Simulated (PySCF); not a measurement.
Ta(CH2)Cl3 (CH2Cl3Ta).

Level of theory: B3LYP/def2-SVPD (PySCF), at a geometry from GFN2-xTB. Core potentials replace the inner electrons of Ta; spin–orbit coupling isn't included. This is a single-reference result, which may miss multireference character in this system. No frequency check shows the geometry to be a minimum. GFN2-xTB bond lengths at metals and heavier atoms can be off by up to 0.1 Å and shapes distorted, which carries into these values.

Input

```python
import numpy as np
from pyscf import gto, scf, dft
from pyscf.scf import atom_ks, atom_hf
from scipy.linalg import block_diag

def solve(mol, dm0=None, hcore=None):
    mf = (dft.UKS if mol.spin else dft.RKS)(mol, xc='b3lyp')
    mf.grids.level = 3
    mf = mf.density_fit(auxbasis='def2-universal-jkfit')
    mf.conv_tol, mf.max_cycle = 1e-8, 80
    if hcore is not None:
        mf.get_hcore = lambda *args: hcore
    mf.kernel(dm0)
    if not mf.converged:
        mf = mf.newton().run(mf.mo_coeff, mf.mo_occ, max_cycle=30)
    assert mf.converged, 'SCF not converged'
    return mf

mol = gto.M(atom='''
Ta    -0.00204     0.08243    -0.15835
C     -0.00416     0.15236    -2.16670
H      0.87870     0.18079    -2.79890
H     -0.88763     0.16503    -2.79718
Cl    -1.91582     0.82832     0.67457
Cl     1.90165     0.86239     0.67085
Cl     0.02493    -2.11879     0.42846
''', basis='def2-svpd', ecp={'Ta': 'def2-svpd'}, charge=0, spin=0, verbose=4)
mf = solve(mol)
out = dict(e0=mf.e_tot, dm0=mf.make_rdm1(), c=mf.mo_coeff, occ=mf.mo_occ, eps=mf.mo_energy)
for name, dq, spin in [('cation', 1, 1), ('anion', -1, 1)]:
    ion = mol.copy().set(charge=mol.charge + dq, spin=spin).build()
    mi = solve(ion)
    if spin and dq > 0 and mol.nao < 130:
        c, _, stable, _ = mi.stability(return_status=True)
        if not stable:
            mi = solve(ion, mi.make_rdm1(c, mi.mo_occ))
    print(name, 'vertical energy change / eV', (mi.e_tot - mf.e_tot) * 27.211386)
    out.update({'e_' + name: mi.e_tot, 'dm_' + name: mi.make_rdm1(), 's2_' + name: mi.spin_square()[0], 'eps_' + name: mi.mo_energy, 'occ_' + name: mi.mo_occ})
# spherically averaged free atoms, for the promolecule
atom_ks.AtomSphAverageRKS.init_guess_by_vsap = lambda self, mol=None: self.init_guess_by_minao(mol)  # core potentials
atm = atom_ks.get_atm_nrks(mol, xc='b3lyp')
pro = block_diag(*[(atm[a[0]][2] * atm[a[0]][3]) @ atm[a[0]][2].T for a in mol._atom])
np.savez('result.npz', pro=pro, **out)
```

Run with:

```sh
OMP_NUM_THREADS=1 python input.py
```

The run took 2.2 min on 1 thread of Arm Neoverse V1 (shared host), peak memory 0.76 GiB.

Partitions, critical points and surface values were worked out afterwards from this run's density.

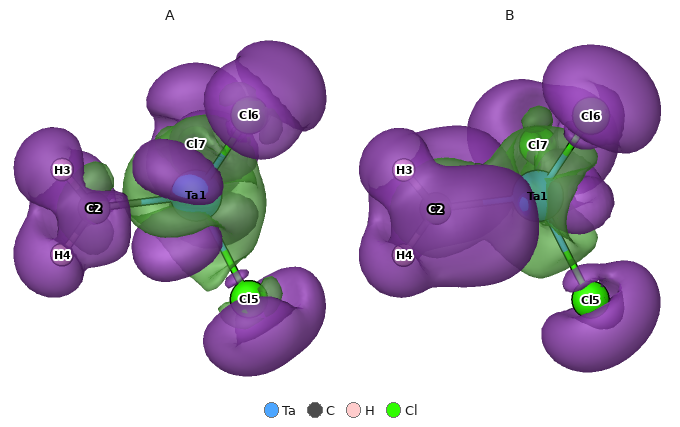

The two Fukui functions at ±0.01 e/Å³ (purple positive, green negative).

Which panel is f⁻ (electron removed) and which f⁺ (electron added)?

A is f⁺, B is f⁻. f⁻ (Hirshfeld-condensed) is largest on C2 (0.21), Ta1 (0.20) and Cl7 (0.18); the vertical ionisation energy is 8.30 eV (the stability of the cation's solution wasn't checked). f⁺ (Hirshfeld-condensed) is largest on Ta1 (0.26), Cl5 and Cl6 (0.17 each) and Cl7 (0.17); the vertical electron affinity is 1.19 eV (the stability of the anion's solution wasn't checked; the anion's highest orbital has positive energy, so this value and f⁺ depend on the basis).

What chemical potential and hardness follow from the two energies?

μ = −(I + A)/2 = −4.74 eV and η = I − A = 7.11 eV.
